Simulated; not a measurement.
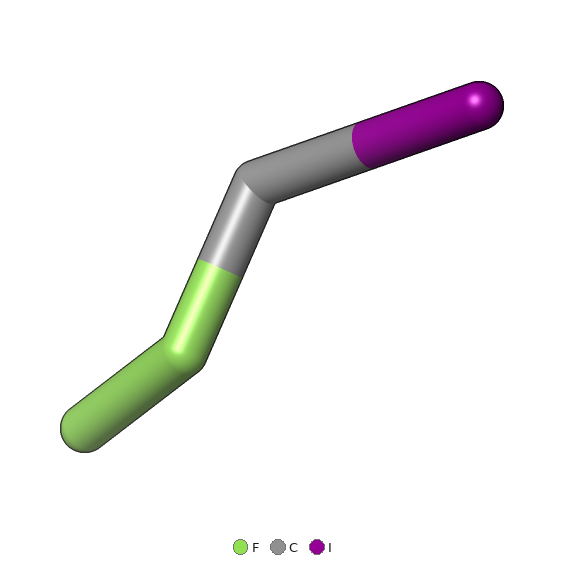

The picture shows the input geometry.

The calculation was set up as follows.

```yaml
crystal:
  periodic: [false, false, false]
  atoms:
    - {symbol: F, position_ang: [1.041343, -1.847691, 0.969827]}
    - {symbol: C, position_ang: [0.052890, -0.070788, 0.129096]}
    - {symbol: F, position_ang: [0.833417, -1.051236, 0.096656]}
    - {symbol: I, position_ang: [-0.619067, 0.828353, -1.510805]}
basis:
  gaussian: {orbitals: def2-SVP}
total_charge: 1
hamiltonian: {xc: pbe, dispersion: d4}
relax: {f_tol: 0.03, max_steps: 250}
```

It was started with:

```sh
dft run in.yaml --threads 2 --pin off --events-out ev --progress --plain --max-ram 4352MiB
```

Result (its end):

```
mean field -14550.09076806 eV, -534.7059733205 hartree, gradient 1.1e-5 eV, S^2 0.000000; 1 other end points of the search recorded, 0 dependent functions left out
the calculation of the forces begins
reference -14550.09078674 eV, -534.7059740068 hartree; 24, 24 occupied and 44, 44 virtual orbitals, 770 factors
Total energy: -14550.16246313 eV, -534.7086080657 hartree
Atom 0 at     0.553209    -0.992275     1.185657 Å, force     0.001913    -0.002967     0.000066 eV/Å
Atom 1 at     0.411918    -0.664460    -0.032844 Å, force     0.005261    -0.007568     0.002396 eV/Å
Atom 2 at     0.990801    -1.433440    -0.860937 Å, force     0.001528    -0.002602     0.002103 eV/Å
Atom 3 at    -0.647345     0.948813    -0.607102 Å, force    -0.008702     0.013137    -0.004565 eV/Å
Dipole moment:     0.092501    -0.140882     0.050150 e Å
```

The run behind this (4 atoms in its input) needed 15 s (wall time) on 2 threads of Intel Xeon Platinum 8259CL. The host was shared with other jobs. The program was a development build.
